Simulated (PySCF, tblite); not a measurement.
# AlBF2H−: diradical character

Wanted: diradical character for AlBF2H− (`F[B](F)[AlH-]`).

Computed with tblite 0.8.0 and PySCF 2.14.0 and routines of our own; the level stands in each step. Atoms count from 0.

## (1) The system as given

5 atoms, charge -1, high-spin multiplicity 3; geometry from: distance geometry.

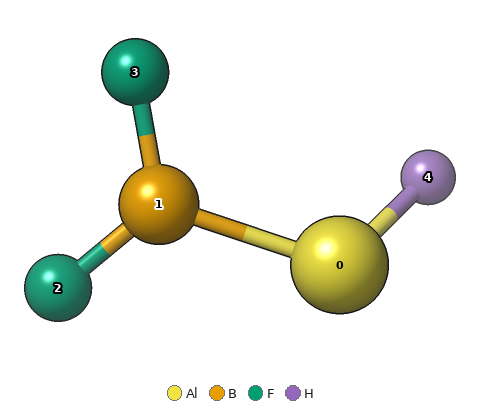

The starting geometry (aluminium yellow, boron amber, fluorine teal, hydrogen purple); sticks join atoms by distance alone.

## (2) Optimising the geometry with GFN2-xTB, multiplicity 3

What the job is given:

```
{"job": {"kind": "relax", "method": "GFN2-xTB"}, "charge": -1, "multiplicity": 3}
Al     1.202100    -0.693700     0.406600
B     -0.722800    -0.026400     0.131600
F     -1.777300    -0.918800    -0.271500
F     -0.962200     1.403300     0.084900
H      2.260100     0.235700    -0.351600
```

On the command line:

```
> OMP_NUM_THREADS=1 python exch_run.py task.json out
```

The driver reads the jobs from task.json and runs them one after another.

The log of the run:

```text
step      E/eV     max force
  0    -337.69725    1.681
  1    -337.78274    1.094
  2    -337.89300    1.108
  3    -337.91841    0.556
  4    -337.95132    0.437
  5    -337.96069    0.383
  6    -337.98099    0.339
  7    -337.98659    0.327
  8    -338.00104    0.427
  9    -338.01682    0.551
 10    -338.03973    0.721
 11    -338.06085    0.670
 12    -338.07730    0.348
 13    -338.08196    0.194
 14    -338.08369    0.190
 15    -338.08699    0.254
 16    -338.09055    0.284
 17    -338.09360    0.201
 18    -338.09475    0.075
 19    -338.09492    0.027
 20    -338.09495    0.028
 21    -338.09502    0.032
 22    -338.09511    0.034
 23    -338.09518    0.028
 24    -338.09522    0.020
 25    -338.09524    0.018
```

Step by step:

| step | energy from step 0 (eV) | largest force (eV/Å) |
| --- | --- | --- |
| 0 | 0.0000 | 1.6808 |
| 1 | -0.0855 | 1.0941 |
| 2 | -0.1957 | 1.1082 |
| 3 | -0.2212 | 0.5557 |
| 4 | -0.2541 | 0.4372 |
| 5 | -0.2634 | 0.3834 |
| 6 | -0.2837 | 0.3393 |
| 7 | -0.2893 | 0.3270 |
| 8 | -0.3038 | 0.4270 |
| 9 | -0.3196 | 0.5514 |
| 10 | -0.3425 | 0.7210 |
| 11 | -0.3636 | 0.6701 |
| 12 | -0.3800 | 0.3481 |
| 13 | -0.3847 | 0.1943 |
| 14 | -0.3864 | 0.1896 |
| 15 | -0.3897 | 0.2543 |
| 16 | -0.3933 | 0.2836 |
| 17 | -0.3963 | 0.2009 |
| 18 | -0.3975 | 0.0749 |
| 19 | -0.3977 | 0.0269 |
| 20 | -0.3977 | 0.0281 |
| 21 | -0.3978 | 0.0324 |
| 22 | -0.3979 | 0.0344 |
| 23 | -0.3979 | 0.0279 |
| 24 | -0.3980 | 0.0198 |
| 25 | -0.3980 | 0.0176 |

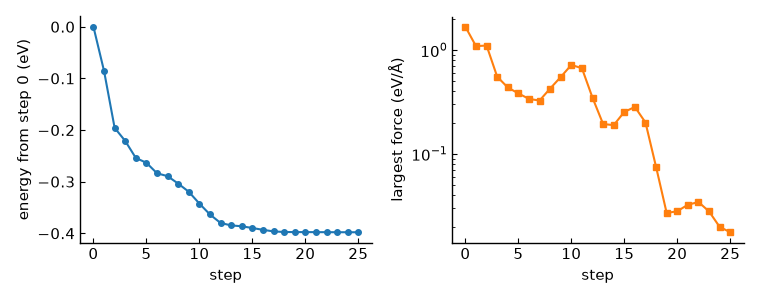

Energy and largest force along the relaxation.

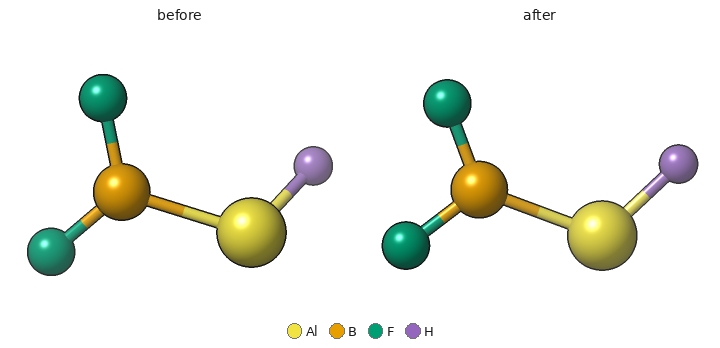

Before and after, at one scale.

Distances of close pairs at the start and the end, largest changes first:

| bond | before (Å) | after (Å) | change (Å) |
| --- | --- | --- | --- |
| Al0–B1 | 2.056 | 1.998 | -0.058 |
| B1–F3 | 1.450 | 1.392 | -0.058 |
| B1–F2 | 1.439 | 1.401 | -0.038 |
| Al0–H4 | 1.599 | 1.587 | -0.013 |

The end geometry stands in the next job.

## (3) Geometry optimisation at PBE0-D3(BJ)/def2-SVP, multiplicity 3

What the job is given:

```
{"job": {"kind": "geom", "xc": "PBE0", "basis": "def2-SVP", "d3": "d3bj", "grid": 1, "mult": 3}, "charge": -1, "multiplicity": 3}
Al     1.189335    -0.765287     0.032164
B     -0.657716    -0.005716    -0.008880
F     -1.803886    -0.809670     0.035796
F     -1.098769     1.313667    -0.069984
H      2.388180     0.272812    -0.023467
```

The log of the run:

```text
step   0  E = -467.05482175  max force = 0.056447
step   1  E = -467.05984071  max force = 0.019007
step   2  E = -467.06030926  max force = 0.002155
step   3  E = -467.06033922  max force = 0.001841
step   4  E = -467.06035340  max force = 0.000522
step   5  E = -467.06035776  max force = 0.000276
optimisation converged
```

Run time: 16 s. Hardware: 1 thread of Arm Neoverse N1, shared host; peak memory 0.28 GiB.

Step by step:

| step | energy from step 0 (eV) | largest force component (eV/Å) |
| --- | --- | --- |
| 0 | 0.0000 | 2.9026 |
| 1 | -0.1366 | 0.9774 |
| 2 | -0.1493 | 0.1108 |
| 3 | -0.1501 | 0.0947 |
| 4 | -0.1505 | 0.0268 |
| 5 | -0.1506 | 0.0142 |

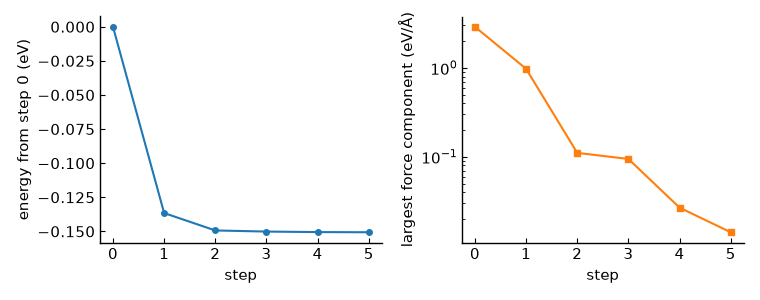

Energy and largest force along the relaxation.

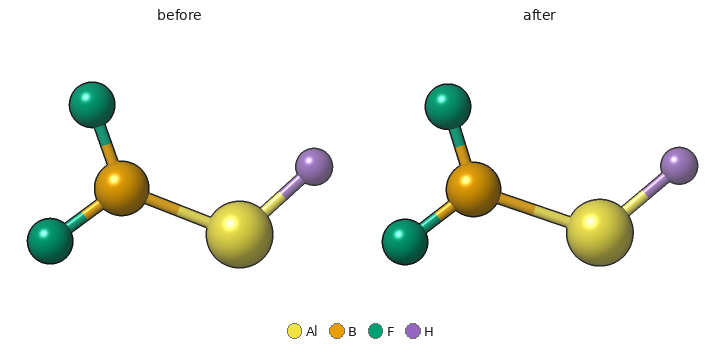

The geometry before (left) and after (right).

Distances of close pairs at the start and the end, largest changes first:

| bond | before (Å) | after (Å) | change (Å) |
| --- | --- | --- | --- |
| Al0–B1 | 1.998 | 2.108 | +0.111 |
| Al0–H4 | 1.587 | 1.636 | +0.049 |
| B1–F2 | 1.401 | 1.359 | -0.041 |
| B1–F3 | 1.392 | 1.360 | -0.032 |

The next job starts from the end point, and lists it.

| at the end point | value |
| --- | --- |
| point group (found at 0.08 Å tolerance) | Cs |
| ⟨S²⟩ | 2.002 |

## (4) Geometry optimisation at PBE0-D3(BJ)/def2-SVP, multiplicity 1 (broken symmetry allowed)

What the job is given:

```
{"job": {"kind": "geom", "xc": "PBE0", "basis": "def2-SVP", "d3": "d3bj", "grid": 1, "mult": 1, "from_first": true, "bs": true}, "charge": -1, "multiplicity": 1}
Al     1.232900    -0.734511     0.023625
B     -0.749484    -0.017121    -0.002950
F     -1.846545    -0.818781     0.037204
F     -1.127765     1.287949    -0.062563
H      2.508038     0.288270    -0.029688
```

The log of the run:

```text
step   0  E = -467.04970247  max force = 0.001954
step   1  E = -467.04973041  max force = 0.000585
step   2  E = -467.04973142  max force = 0.000296
optimisation converged
```

Run time: 9.5 s. Hardware: 1 thread of Arm Neoverse N1, shared host; peak memory 0.28 GiB.

Along the way:

| step | energy from step 0 (eV) | largest force component (eV/Å) |
| --- | --- | --- |
| 0 | 0.0000 | 0.1005 |
| 1 | -0.0008 | 0.0301 |
| 2 | -0.0008 | 0.0152 |

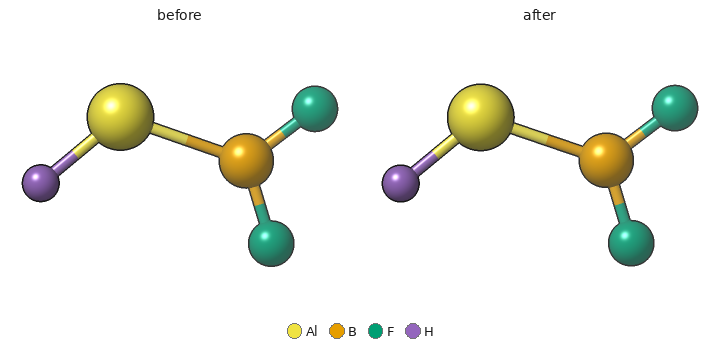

Before and after, at one scale.

Distances of close pairs at the start and the end, largest changes first:

| bond | before (Å) | after (Å) | change (Å) |
| --- | --- | --- | --- |
| Al0–B1 | 2.108 | 2.099 | -0.009 |
| Al0–H4 | 1.636 | 1.638 | +0.002 |
| B1–F2 | 1.359 | 1.361 | +0.002 |
| B1–F3 | 1.360 | 1.362 | +0.001 |

Where it ended (Å):

```xyz
5
charge -1, multiplicity 1
Al    1.2294   -0.7241    0.0218
B    -0.7490   -0.0230   -0.0023
F    -1.8466   -0.8270    0.0387
F    -1.1263    1.2839   -0.0605
H     2.5096    0.2961   -0.0320
```

| at the end point | value |
| --- | --- |
| point group (found at 0.08 Å tolerance) | Cs |
| ⟨S²⟩ | 1.005 |

## (5) Diradical character: CASSCF and SC-NEVPT2/def2-SVP (2,2), geometry of multiplicity 3

What the job is given:

```
{"job": {"kind": "cas", "basis": "def2-SVP", "active": "magnetic"}, "charge": -1, "high_spin_multiplicity": 3}
Al     1.232900    -0.734511     0.023625
B     -0.749484    -0.017121    -0.002950
F     -1.846545    -0.818781     0.037204
F     -1.127765     1.287949    -0.062563
H      2.508038     0.288270    -0.029688
```

Level: CASSCF and SC-NEVPT2/def2-SVP spin states, gas phase.

The log of the run:

```text
start orbitals: natural orbitals of the high-spin HF determinant (converged)
active space: 2 electrons in 2 orbitals, 18 closed; orbitals optimised for multiplicities 3 1
macro   0  E = -465.8673909723  dE =  0.000e+00  |g| = 1.146e-01
macro   1  E = -465.8710019373  dE = -3.611e-03  |g| = 3.276e-02
macro   2  E = -465.8715906827  dE = -5.887e-04  |g| = 1.253e-02
macro   3  E = -465.8716738042  dE = -8.312e-05  |g| = 6.714e-03
macro   4  E = -465.8716994391  dE = -2.563e-05  |g| = 3.567e-03
macro   5  E = -465.8717021650  dE = -2.726e-06  |g| = 2.124e-03
macro   6  E = -465.8717025948  dE = -4.298e-07  |g| = 4.579e-04
macro   7  E = -465.8717026300  dE = -3.513e-08  |g| = 1.077e-04
CASSCF converged, mean energy = -465.8717026300
2S+1 = 3  root 0  E(CAS) = -465.88079044  E(NEVPT2) = -466.37774981  occupations 1.000 1.000
2S+1 = 1  root 0  E(CAS) = -465.86261482  E(NEVPT2) = -466.36359246  occupations 1.746 0.254
2S+1 = 1  root 1  E(CAS) = -465.80798118  E(NEVPT2) = -466.33839562  occupations 1.000 1.000
2S+1 = 1  root 2  E(CAS) = -465.75328835  E(NEVPT2) = -466.28378333  occupations 1.746 0.254
D(spin-spin) = -0.0768 cm-1, E/D = 0.333
D(spin-orbit) = 0.1679 cm-1, D(total) = 0.2435 cm-1, E/D = 0.107
```

Wall time 1.7 s (1 thread of Arm Neoverse N1, shared host); peak memory 0.28 GiB.

In short:

| quantity | value |
| --- | --- |
| J (CASSCF) | 1995 cm⁻¹ |
| J (NEVPT2) | 1554 cm⁻¹ |
| low less high spin (NEVPT2) | 8.9 kcal/mol |
| diradical index y0 | 0.25 |
| zero-field D | 0.243 cm⁻¹ |

Mulliken spin populations of the high-spin state:

| atom | value (e) |
| --- | --- |
| Al0 | 1.91 |
| B1 | 0.06 |
| F2 | 0.01 |
| F3 | 0.01 |
| H4 | 0.03 |

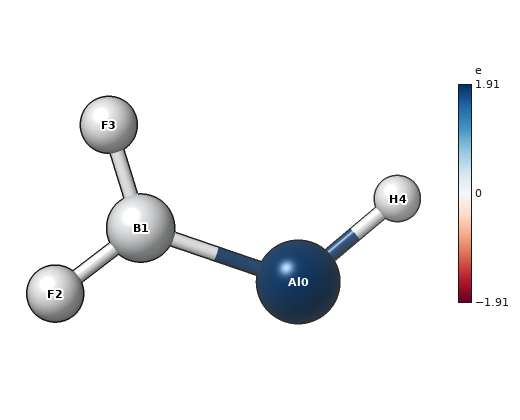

Mulliken spin populations of the high-spin state, as colours on the atoms.

## (6) Diradical character: HF/def2-SVP, geometry of multiplicity 3

What the job is given:

```
{"job": {"kind": "bs", "xc": "HF", "basis": "def2-SVP", "rks": true, "grid": 1}, "charge": -1, "high_spin_multiplicity": 3}
Al     1.232900    -0.734511     0.023625
B     -0.749484    -0.017121    -0.002950
F     -1.846545    -0.818781     0.037204
F     -1.127765     1.287949    -0.062563
H      2.508038     0.288270    -0.029688
```

Level: HF/def2-SVP high-spin, broken-symmetry and restricted single points, gas phase.

The log of the run:

```text
high-spin state, multiplicity 3
final grid: 51680 points
cycle   1  E = -465.7909986993  dE =  9.496e-02  |g| = 4.198e-01  |ddm| = 1.677e+00
cycle   2  E = -465.8597461959  dE = -6.875e-02  |g| = 2.408e-01  |ddm| = 5.058e-01
cycle   3  E = -465.8810495669  dE = -2.130e-02  |g| = 3.949e-02  |ddm| = 1.823e-01
cycle   4  E = -465.8843534289  dE = -3.304e-03  |g| = 1.374e-02  |ddm| = 1.390e-01
cycle   5  E = -465.8850336120  dE = -6.802e-04  |g| = 7.829e-03  |ddm| = 5.902e-02
cycle   6  E = -465.8853484317  dE = -3.148e-04  |g| = 3.222e-03  |ddm| = 5.463e-02
cycle   7  E = -465.8853966704  dE = -4.824e-05  |g| = 1.054e-03  |ddm| = 2.680e-02
cycle   8  E = -465.8853986361  dE = -1.966e-06  |g| = 3.839e-04  |ddm| = 4.752e-03
cycle   9  E = -465.8853989085  dE = -2.724e-07  |g| = 1.483e-04  |ddm| = 1.619e-03
cycle  10  E = -465.8853989698  dE = -6.135e-08  |g| = 6.264e-05  |ddm| = 8.801e-04
cycle  11  E = -465.8853989824  dE = -1.259e-08  |g| = 2.170e-05  |ddm| = 4.009e-04
cycle  12  E = -465.8853989838  dE = -1.392e-09  |g| = 9.035e-06  |ddm| = 1.005e-04
converged SCF energy = -465.8853989838

broken-symmetry state, M_S = 0, start: spins of the second site flipped
final grid: 24608 points
cycle   1  E = -465.8692374450  dE = -9.509e-03  |g| = 3.127e-02  |ddm| = 2.394e-01
cycle   2  E = -465.8720230291  dE = -2.786e-03  |g| = 1.819e-02  |ddm| = 1.336e-01
cycle   3  E = -465.8736324531  dE = -1.609e-03  |g| = 7.338e-03  |ddm| = 1.450e-01
cycle   4  E = -465.8739062750  dE = -2.738e-04  |g| = 3.435e-03  |ddm| = 4.831e-02
cycle   5  E = -465.8739610297  dE = -5.475e-05  |g| = 1.713e-03  |ddm| = 1.949e-02
cycle   6  E = -465.8739729038  dE = -1.187e-05  |g| = 1.084e-03  |ddm| = 8.212e-03
cycle   7  E = -465.8739797538  dE = -6.850e-06  |g| = 5.598e-04  |ddm| = 8.301e-03
cycle   8  E = -465.8739822140  dE = -2.460e-06  |g| = 2.609e-04  |ddm| = 5.037e-03
cycle   9  E = -465.8739827482  dE = -5.342e-07  |g| = 1.501e-04  |ddm| = 2.089e-03
cycle  10  E = -465.8739829114  dE = -1.632e-07  |g| = 1.089e-04  |ddm| = 1.090e-03
cycle  11  E = -465.8739830101  dE = -9.872e-08  |g| = 9.070e-05  |ddm| = 8.390e-04
cycle  12  E = -465.8739831079  dE = -9.781e-08  |g| = 7.937e-05  |ddm| = 8.612e-04
cycle  13  E = -465.8739833034  dE = -1.955e-07  |g| = 5.368e-05  |ddm| = 2.168e-03
cycle  14  E = -465.8739834250  dE = -1.216e-07  |g| = 2.191e-05  |ddm| = 2.588e-03
cycle  15  E = -465.8739834382  dE = -1.324e-08  |g| = 9.350e-06  |ddm| = 9.420e-04
cycle  16  E = -465.8739834389  dE = -6.955e-10  |g| = 4.505e-06  |ddm| = 2.008e-04
converged SCF energy = -465.8739834389

<S^2> high spin = 2.0064, broken symmetry = 0.9305
E(HS) - E(BS) = -2505.42 cm-1
J_noodleman = 2505.42 cm-1
J_unprojected = 1252.71 cm-1
J_yamaguchi = 2328.58 cm-1

restricted closed-shell singlet
final grid: 24608 points
cycle   1  E = -465.8503171706  dE = -1.012e-02  |g| = 2.662e-02  |ddm| = 3.981e-01
cycle   2  E = -465.8506248359  dE = -3.077e-04  |g| = 7.189e-03  |ddm| = 6.719e-02
cycle   3  E = -465.8506588689  dE = -3.403e-05  |g| = 3.274e-03  |ddm| = 2.429e-02
cycle   4  E = -465.8506654011  dE = -6.532e-06  |g| = 1.235e-03  |ddm| = 1.234e-02
cycle   5  E = -465.8506667201  dE = -1.319e-06  |g| = 4.089e-04  |ddm| = 7.438e-03
cycle   6  E = -465.8506669884  dE = -2.682e-07  |g| = 1.047e-04  |ddm| = 5.061e-03
cycle   7  E = -465.8506670103  dE = -2.192e-08  |g| = 3.850e-05  |ddm| = 1.723e-03
cycle   8  E = -465.8506670118  dE = -1.480e-09  |g| = 1.393e-05  |ddm| = 4.099e-04
converged SCF energy = -465.8506670118
```

Run time: 1.1 s. Hardware: 1 thread of Arm Neoverse N1, shared host; peak memory 0.28 GiB.

In short:

| quantity | value |
| --- | --- |
| J (Yamaguchi) | 2329 cm⁻¹ |
| low less high spin, projected | 13.4 kcal/mol |
| closed shell less high spin (no spin gap: the broken-symmetry state lies far lower) | 21.8 kcal/mol |

(Part 1 of 4 ends here.)
